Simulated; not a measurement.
AlH2O···CH4 (doublet)

Input file:

```
crystal:
  periodic: [false, false, false]
  atoms:
    - { symbol: Al, position_ang: [0.009736, -0.693316, -0.502276] }
    - { symbol: H, position_ang: [0.205691, -0.053461, 2.180722] }
    - { symbol: H, position_ang: [1.217749, 0.34914, -0.462117] }
    - { symbol: O, position_ang: [-1.517361, -0.052085, -0.904837] }
    - { symbol: H, position_ang: [-2.301571, -0.571117, -0.985753] }
    - { symbol: C, position_ang: [0.068314, 0.02286, 3.26679] }
    - { symbol: H, position_ang: [-0.492183, -0.832539, 3.624531] }
    - { symbol: H, position_ang: [1.040682, 0.048999, 3.744016] }
    - { symbol: H, position_ang: [-0.472656, 0.93472, 3.488923] }
magnetization:
  spin_polarized: true
  initial_magnetization: 1
basis:
  gaussian: { orbitals: "6-31G*" }
hamiltonian:
  xc: hf
relax:
  f_tol: 0.03
  max_steps: 50
output:
  orbitals: {}
```

Run with:

```sh
dft run input.yaml --threads 1 --pin off --max-ram 2048MiB --backend cpu --events-out ev --progress --plain --runs-dir out
```

The fields are those of the run's last geometry, not of the input's.

The calculation used UHF/6-31G* in the program.

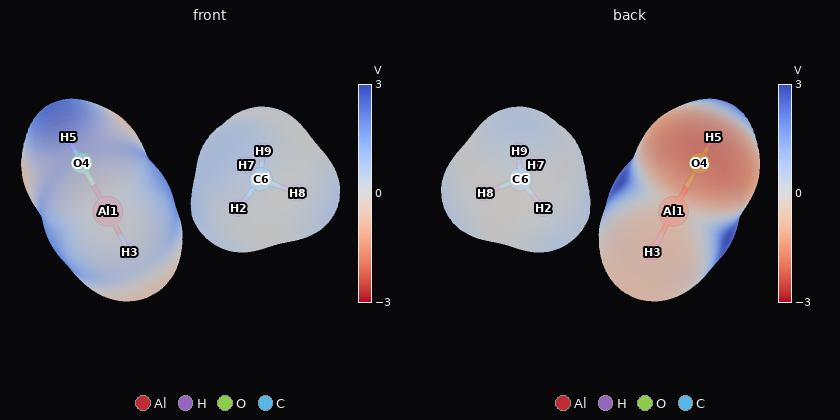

Figure 1. The electrostatic potential painted on the density surface at 0.002 e/bohr³, seen from the front and from behind; red is negative and blue positive.

### Where is the surface potential most negative and most positive?

The most negative region (about −1.9 V) lies over O4, the most positive (about +2.8 V) over Al1. O4 is a likely acceptor of a hydrogen bond.

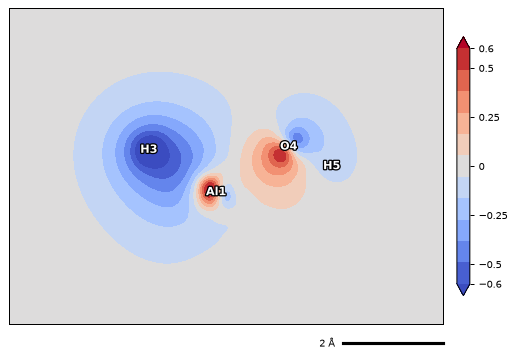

Figure 2. The HOMO (β) on the plane of atoms Al1, O4 and H5 (values in Å⁻³ᐟ²; the overall sign is arbitrary).

### What is the character of this orbital?

By Hirshfeld shares it lies mainly on H3 (about 50 %), Al1 (about 45 %) and O4 (about 10 %). Its energy is −12.29 eV.

Cost: the run behind this (9 atoms in its input) took 16 s on one thread of Arm Neoverse V1, with a peak memory of 0.1 GiB. The host was shared with other jobs. The program was a development build.
